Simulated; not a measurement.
## Geometry relaxation of Ge$_{4}$Si$_{4}$F (part 1 of 3)

The run: geometry relaxation of Ge$_{4}$Si$_{4}$F (slab, 9 atoms in the cell). Method and program: DFT PBE+D3(BJ), scalar-relativistic, plane waves, PAW, PAW set soft_1, spin-polarised.

The input holds or restrains some coordinates. Figures and captions count atoms from 1; the log counts them from 0 in places.

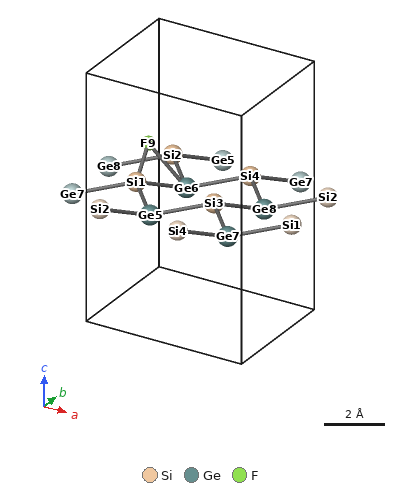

Figure 1. The structure as given in the input (ball-and-stick view of the cell of the calculation, with the vacuum cut short, seen slightly off an axis; neighbours outside the cell are drawn fainter; atoms are numbered from 1 in the order of the input). Near neighbours in the crystal (not all of them lie inside the picture): Si has 1 F at 1.66 Å and 3 Ge at 2.34 Å; Si has 3 Ge at 2.34 Å; Ge has 3 Si at 2.34 Å; Ge has 1 F at 2.08 Å and 3 Si at 2.34 Å; F has 1 Ge at 2.08 Å and 1 Si at 1.66 Å.

**Summary**

```csv
quantity,value
outcome,converged under the restraints of the input
electrons treated,79
free energy,−20528.0002 eV
"work function, top face",5.13 eV
"work function, bottom face",4.63 eV
Fermi energy,−2.378 eV
gap on the k-point mesh,none (metallic)
net moment of the cell,0.00 μB
integrated absolute moment,0.00 μB
final volume,856.66 Å³
work function (upper face),5.13 eV
"largest force (length of the vector) at the end, held atoms and coordinates included",1.516 eV/Å
hardware,"2 threads of Arm Neoverse N1, 98 GiB of memory available, shared host"
wall time,14 min (CPU time 28 min)
peak memory,1.7 GiB
```

**Notes**

Warnings of the run: some starting moments were not kept.

**The input**
```yaml
crystal:
  lattice:
    - [7.8413037818, -1.0e-10, 0.0]
    - [-3.9206518908, 6.7907682738, 0.0]
    - [0.0, 0.0, 16.0880086999]
  atoms:
    - { symbol: Si, position: [0.1666666667, 0.3333333333, 0.2851818883] }
    - { symbol: Si, position: [0.1666666667, 0.8333333333, 0.2851818883] }
    - { symbol: Si, position: [0.6666666667, 0.3333333333, 0.2851818883] }
    - { symbol: Si, position: [0.6666666667, 0.8333333333, 0.2851818883] }
    - { symbol: Ge, position: [0.3333333333, 0.1666666667, 0.2486323867] }
    - { symbol: Ge, position: [0.3333333333, 0.6666666667, 0.2486323867] }
    - { symbol: Ge, position: [0.8333333333, 0.1666666667, 0.2486323867] }
    - { symbol: Ge, position: [0.8333333333, 0.6666666667, 0.2486323867] }
    - { symbol: F, position: [0.1666666667, 0.5, 0.3491013393], spin: 1.0 }
basis:
  ecutwfc: 420
kpoints:
  mp_grid: { grid: [6, 6, 1] }
hamiltonian:
  xc: pbe
  pseudopotentials: { kind: paw, paw: { folder: soft_1 } }
  dispersion: d3bj
scf:
  occupations: { method: gaussian, width: 0.1 }
output:
  forces: true
  eigenvalues: true
  populations: true
magnetization:
  spin_polarized: true
relax:
  adjacent_minimum: "off"
  f_tol: 0.025
  max_steps: 16
  constraints: [{ sites: [0, 1, 2, 3, 4, 5, 6, 7] }, { sites: [8], fix: xy }]
efield:
  axis: 3
  dipole_correction: true
  ramp_width: 0.04
```

Launched with:
```bash
dft run input.yaml --threads 2 --pin off --max-ram 6144MiB --backend cpu --events-out ev --progress --plain --runs-dir out
```

**Log**
```
Engine: dft, aarch64-unknown-linux-gnu
Pseudopotentials: kind: paw
Pseudopotential: Si, paw, valence charge 4, recommended cutoff 420 eV (normal), [file]
Pseudopotential: Ge, paw, valence charge 14, recommended cutoff 420 eV (normal), [file]
Pseudopotential: F, paw, valence charge 7, recommended cutoff 420 eV (normal), [file]
Functional definition: PBE
  parameter kappa = 0.804
  parameter beta = 0.06672455060314922
  exchange = pbe_x(kappa = kappa, mu = beta*pi^2/3)
  correlation = pbe_c(beta = beta)
Crystal: 9 atoms, lattice volume = 856.662 Å³
Basis set: ecut = 420 eV, 16715 PW (Γ), exchange–correlation on 108×108×216 points (8 copies of the dense FFT grid, shifted against one another)
Bands: 49, of which v1, the nominal top of the filled ones, is band 40 counted from 1 (39 counted from 0)
Symmetry: 1 space group operations
k-points: 20 of 36 (time reversal used)
Non-local potential: Si, projectors of the file, l = 0: 2, l = 1: 2, l = 2: 1
Non-local potential: Ge, projectors of the file, l = 0: 2, l = 1: 2, l = 2: 3, l = 3: 1
Non-local potential: F, projectors of the file, l = 0: 2, l = 1: 2, l = 2: 1
PAW form: soft (Blöchl's): semilocal exchange-correlation on the pseudo side does not see the compensation charge
PAW one-centre angular grid: Si, 110 points (default); XC on 64 Gauss nodes
PAW one-centre angular grid: Ge, 590 points (default); XC on 64 Gauss nodes
PAW one-centre angular grid: F, 110 points (default); XC on 64 Gauss nodes
Initial density: superposition of atomic densities (neutral atoms: chi_scale 0, normalization atom)
Starting moments: Σ|m| = 1 μB on 1 of 9 sites
Initial wavefunctions: pseudopotential atomic-orbital guess
Functional: x = pbe(κ = 0.804, μ = 0.2195149727645171), c = pbe(β = 0.06672455060314922)
SCF iter   1: F=—  HF=-20528.448548 eV  |F-HF|=—  |Δ(HF+E_count)|=         —  Δρ=2.05e-2 (↑1.06e-2 ↓2.05e-2)  dr2=4.49e0  dr2_m=1.06e0  M=0.072 μB ∫|m|=0.191 μB  β_m=0.30  ethr=3.10e-3  p=-0.000 e·Å  D=-1.06e-6 V/Å  ΔV_dip=0.00 eV  dr2_dipole=5.41e-3  V_vac-E_F(+/−)=5.86/5.86 eV  ⟨swp⟩=14.5  Hψ=11610  notcnv=0
efield: sawtooth ramp at fractional position 0.7789 (placed from the atoms, in the widest stretch of the axis that holds none; the zero of the levels goes with the place), width 0.0400; the density the first Hamiltonian is built on has a dipole p = -0.000 e·Å; the dipole correction subtracts the counter field D = -1.06e-6 V/Å, which shifts the + side's vacuum level by +0.00 eV against the − side's; the planar-averaged density in the ramp window peaks in size at 1.3e-6 e/Å³
preconditioner: auto → LDOS  [metal: Δε(μ)=0.032 eV  Ē_g=8.184 eV  σ=0.100 eV  W_gap=0.18  n_scr=92 (ndim 8)  ℏωp=7.7 eV  f_vac=0.677  D(μ)=2.97/eV (n_scr^D=4)]
spin=Collinear: LDOS preconditioning applied to the charge; magnetization (m = ρ↑ − ρ↓) channel mixes plain (no charge-response kernel on spin).
SCF iter   2: F=—  HF=-20527.826503 eV  |F-HF|=—  |Δ(HF+E_count)|=   6.22e-1  Δρ=1.37e-2 (↑7.79e-3 ↓1.37e-2)  dr2=1.85e0  dr2_m=5.57e-1  M=0.072 μB ∫|m|=0.167 μB  β_m=0.30  ethr=3.10e-3  p=0.001 e·Å  D=1.27e-4 V/Å  ΔV_dip=-0.00 eV  dr2_dipole=2.37e-3  V_vac-E_F(+/−)=5.49/5.49 eV  ⟨swp⟩=2.0  Hψ=2893  notcnv=0  defer=78  κ⁻¹=1.0e0(r=1)
SCF iter   3: F=—  HF=-20527.413938 eV  |F-HF|=—  |Δ(HF+E_count)|=   4.13e-1  Δρ=6.84e-3 (↑6.84e-3 ↓6.00e-3)  dr2=8.65e-2  dr2_m=2.93e-1  M=0.079 μB ∫|m|=0.150 μB  β_m=0.30  ethr=2.34e-3  p=-0.007 e·Å  D=-1.56e-3 V/Å  ΔV_dip=0.03 eV  dr2_dipole=6.87e-4  V_vac-E_F(+/−)=4.82/4.80 eV  ⟨swp⟩=3.4  Hψ=4056  notcnv=0  defer=78  κ⁻¹=7.7e-3(r=2)
SCF iter   4: F=—  HF=-20527.476202 eV  |F-HF|=—  |Δ(HF+E_count)|=   6.23e-2  Δρ=4.78e-3 (↑4.48e-3 ↓4.78e-3)  dr2=2.10e-2  dr2_m=1.63e-1  M=0.064 μB ∫|m|=0.121 μB  β_m=0.30  ethr=1.10e-4  p=-0.023 e·Å  D=-4.92e-3 V/Å  ΔV_dip=0.08 eV  dr2_dipole=2.03e-4  V_vac-E_F(+/−)=4.77/4.69 eV  ⟨swp⟩=2.2  Hψ=3649  notcnv=0  defer=69  κ⁻¹=2.4e-3(r=3)
SCF iter   5: F=—  HF=-20527.511463 eV  |F-HF|=—  |Δ(HF+E_count)|=   3.53e-2  Δρ=3.49e-3 (↑3.36e-3 ↓3.49e-3)  dr2=4.95e-3  dr2_m=9.09e-2  M=0.053 μB ∫|m|=0.099 μB  β_m=0.30  ethr=2.65e-5  p=-0.033 e·Å  D=-7.06e-3 V/Å  ΔV_dip=0.11 eV  dr2_dipole=1.72e-5  V_vac-E_F(+/−)=4.70/4.59 eV  ⟨swp⟩=2.0  Hψ=2935  notcnv=0  defer=69  κ⁻¹=4.2e-4(r=4)
SCF iter   6: F=—  HF=-20527.528761 eV  |F-HF|=—  |Δ(HF+E_count)|=   1.73e-2  Δρ=2.58e-3 (↑2.52e-3 ↓2.58e-3)  dr2=7.50e-4  dr2_m=5.11e-2  M=0.044 μB ∫|m|=0.082 μB  β_m=0.30  ethr=6.27e-6  p=-0.038 e·Å  D=-8.06e-3 V/Å  ΔV_dip=0.13 eV  dr2_dipole=1.65e-6  V_vac-E_F(+/−)=4.70/4.57 eV  ⟨swp⟩=2.0  Hψ=3062  notcnv=0  defer=69  κ⁻¹=4.5e-5(r=5)
SCF iter   7: F=—  HF=-20527.535964 eV  |F-HF|=—  |Δ(HF+E_count)|=   7.20e-3  Δρ=1.95e-3 (↑1.95e-3 ↓1.89e-3)  dr2=1.19e-4  dr2_m=2.89e-2  M=0.037 μB ∫|m|=0.067 μB  β_m=0.39  ethr=9.49e-7  p=-0.040 e·Å  D=-8.38e-3 V/Å  ΔV_dip=0.13 eV  dr2_dipole=1.54e-7  V_vac-E_F(+/−)=4.69/4.55 eV  ⟨swp⟩=2.4  Hψ=3492  notcnv=0  defer=69
Mixer restart at iter 7: flushing history
spin-set hold released at iteration 7 (site moments contracting): the magnetisation degrees of freedom join the quasi-Newton model from the next iteration; the mixer history was flushed
SCF iter   8: F=—  HF=-20527.540368 eV  |F-HF|=—  |Δ(HF+E_count)|=   4.40e-3  Δρ=1.31e-3 (↑1.31e-3 ↓1.29e-3)  dr2=6.29e-5  dr2_m=1.32e-2  M=0.030 μB ∫|m|=0.054 μB  β_m=0.63  ethr=1.50e-7  p=-0.040 e·Å  D=-8.42e-3 V/Å  ΔV_dip=0.14 eV  dr2_dipole=8.62e-8  V_vac-E_F(+/−)=4.69/4.55 eV  ⟨swp⟩=3.0  Hψ=3687  notcnv=0  defer=69
density mixer auto → msr1: a metal under ldos (density of states about μ 0.44 of a free-electron gas's, 92 screened modes)
SCF iter   9: F=—  HF=-20527.544567 eV  |F-HF|=—  |Δ(HF+E_count)|=   4.20e-3  Δρ=6.65e-5 (↑6.65e-5 ↓5.93e-5)  dr2=4.64e-6  dr2_m=3.05e-5  M=0.011 μB ∫|m|=0.016 μB  β_m=0.81  ethr=1.98e-8  p=-0.040 e·Å  D=-8.50e-3 V/Å  ΔV_dip=0.14 eV  dr2_dipole=2.11e-8  V_vac-E_F(+/−)=4.69/4.55 eV  ⟨swp⟩=17.3  Hψ=13966  notcnv=0
SCF iter  10: F=—  HF=-20527.544738 eV  |F-HF|=—  |Δ(HF+E_count)|=   1.71e-4  Δρ=2.50e-5 (↑1.77e-5 ↓2.50e-5)  dr2=2.43e-6  dr2_m=2.87e-6  M=0.005 μB ∫|m|=0.007 μB  β_m=0.89  ethr=5.87e-9  p=-0.040 e·Å  D=-8.54e-3 V/Å  ΔV_dip=0.14 eV  dr2_dipole=1.07e-8  V_vac-E_F(+/−)=4.69/4.55 eV  ⟨swp⟩=9.2  Hψ=9314  notcnv=0
SCF iter  11: F=—  HF=-20527.544747 eV  |F-HF|=—  |Δ(HF+E_count)|=   9.37e-6  Δρ=1.01e-5 (↑1.01e-5 ↓8.92e-6)  dr2=1.30e-6  dr2_m=3.09e-7  M=0.002 μB ∫|m|=0.003 μB  β_m=0.80  ethr=3.07e-9  p=-0.040 e·Å  D=-8.52e-3 V/Å  ΔV_dip=0.14 eV  dr2_dipole=1.67e-8  V_vac-E_F(+/−)=4.69/4.55 eV  ⟨swp⟩=8.1  Hψ=7663  notcnv=0
SCF iter  12: F=—  HF=-20527.544749 eV  |F-HF|=—  |Δ(HF+E_count)|=   1.49e-6  Δρ=4.28e-6 (↑4.28e-6 ↓4.18e-6)  dr2=3.38e-8  dr2_m=1.36e-7  M=0.002 μB ∫|m|=0.002 μB  β_m=0.90  ethr=1.65e-9  p=-0.040 e·Å  D=-8.53e-3 V/Å  ΔV_dip=0.14 eV  dr2_dipole=6.88e-10  V_vac-E_F(+/−)=4.69/4.55 eV  ⟨swp⟩=7.4  Hψ=6233  notcnv=0
SCF iter  13: F=—  HF=-20527.544749 eV  |F-HF|=—  |Δ(HF+E_count)|=   6.39e-7  Δρ=1.69e-6 (↑1.69e-6 ↓1.56e-6)  dr2=3.49e-8  dr2_m=1.49e-8  M=0.001 μB ∫|m|=0.001 μB  β_m=0.84  ethr=4.28e-11  p=-0.040 e·Å  D=-8.53e-3 V/Å  ΔV_dip=0.14 eV  dr2_dipole=6.09e-10  V_vac-E_F(+/−)=4.69/4.55 eV  ⟨swp⟩=4.1  Hψ=5215  notcnv=0
SCF iter  14: F=-20527.544749 eV  HF=-20527.544749 eV  |F-HF|=8.02e-9  |Δ(HF+E_count)|=   1.26e-7  Δρ=5.15e-7 (↑4.59e-7 ↓5.15e-7)  dr2=2.21e-9  dr2_m=1.49e-9  M=0.000 μB ∫|m|=0.000 μB  ethr=4.28e-11  p=-0.040 e·Å  D=-8.53e-3 V/Å  ΔV_dip=0.14 eV  dr2_dipole=2.94e-12  V_vac-E_F(+/−)=4.69/4.55 eV  ⟨swp⟩=4.9  Hψ=5001  notcnv=0
WARN: the starting moments were not kept: the SCF closed with an absolute magnetisation of 2.3e-4 μB, where they sum to 1 μB in size (1 site). That is at most 0.1 of that sum. Measured as dr2_m measures the in/out step, that magnetisation stands 1.9e-9 eV from none, at or under the dr2_threshold of 1.6e-5 eV: it is no larger than a step whose dr2_m would equal this threshold. The system may hold no moment; this SCF shows only that its start led to no more than that. To try another start: raise the starting moments (crystal.atoms[].spin, magnetization.per_species, magnetization.initial_magnetization, or on a non-collinear deck that types none of these the spinor_matrix: blocks that start its atoms; where the total moment is fixed, keep their sum and leave initial_magnetization as it is; typed ones take the place of any that the run laid by itself, positive ones on a crystal's lanthanoids without a Hubbard term where scf.initial_density.shell_occupations: [] is typed) or, if the notice of its spin-set hold's release reads "site moments contracting" or "site moments show no strong build", lengthen the hold (scf.mixing.spin_hold: { on: { confirm: 4 } }). Each may lead to a state that holds a moment. A second SCF, from the converged charge density, with the starting moments and any scf.initial_density.shell_occupations laid on it anew, would have followed, and was not run: the deck does not ask for one (magnetization.retry_lost_moments is false, the default). To let it run, set magnetization.retry_lost_moments: true and run the deck again, where that key's refused combinations let it; where memory then withholds it, that run's warning says so.
SCF 1 converged in 14 iterations: F = -20527.544749 eV  dr2 = 2.21e-9
  greatest PAW one-centre occupation: 0.998 electrons in one spin orbital (limit 2), on the Ge atom at site 5 (counted from 0), in its partial waves of l = 2
relax step   1: F+E_penalty+E_count = -20527.54474946 eV  Δ(F+E_penalty+E_count) = +0.000e0 eV  max|allowed force component| = 3.352e0 eV/Å  Δτ_max = 0.0000 Å  (14 SCF iters, dr2 threshold 1.56e-5 eV, accepted)
Initial density: handed on by an earlier stage of this run
Starting moments: Σ|m| = 1 μB on 1 of 9 sites; this step starts from the density that it was given
Initial wavefunctions: those handed on with the density
iter 1 solved again at ethr=4.33e-5 eV; its pass at ethr=3.10e-3 eV (dr2=3.42e-2 eV) is discarded
```
